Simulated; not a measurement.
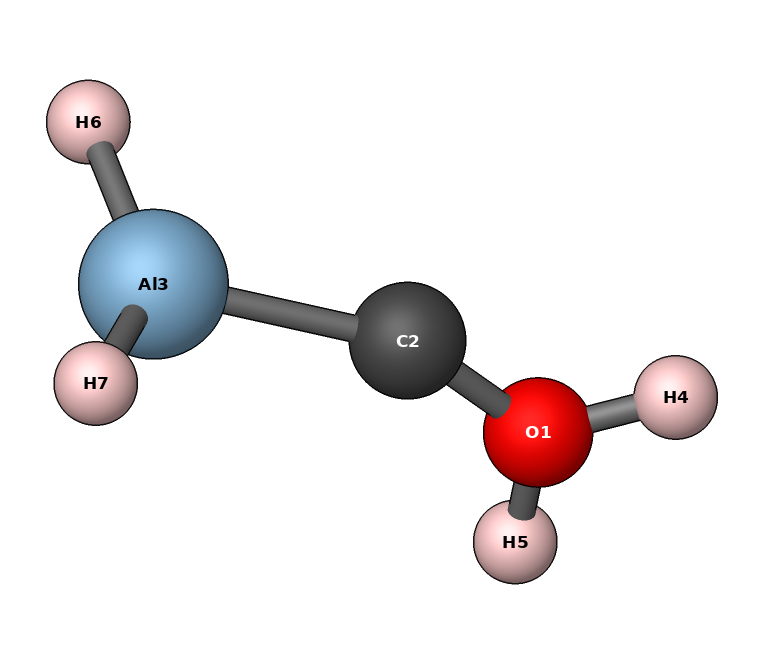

The questions are on Mulliken charges. The species has charge +1 and is a spin singlet. The computed structure is the end point of a PBE-D4/def2-SVP optimisation. No frequency run is at hand to confirm it as a minimum. Level of theory: RKS PBE-D4/def2-SVP.

Give the Mulliken charges atom by atom.

| atom | value (e) |
| --- | --- |
| O1 | 0.08 |
| C2 | −0.15 |
| Al3 | 0.53 |
| H4 | 0.31 |
| H5 | 0.29 |
| H6 | −0.04 |
| H7 | −0.04 |

Mulliken values depend strongly on the basis set and can even reverse the polarity of a bond.

Run time: the run behind this (7 atoms in its input) took 7.5 s of wall time on 2 threads of AMD EPYC 7B13. The host was shared, so the time is rough. The program was a development build.
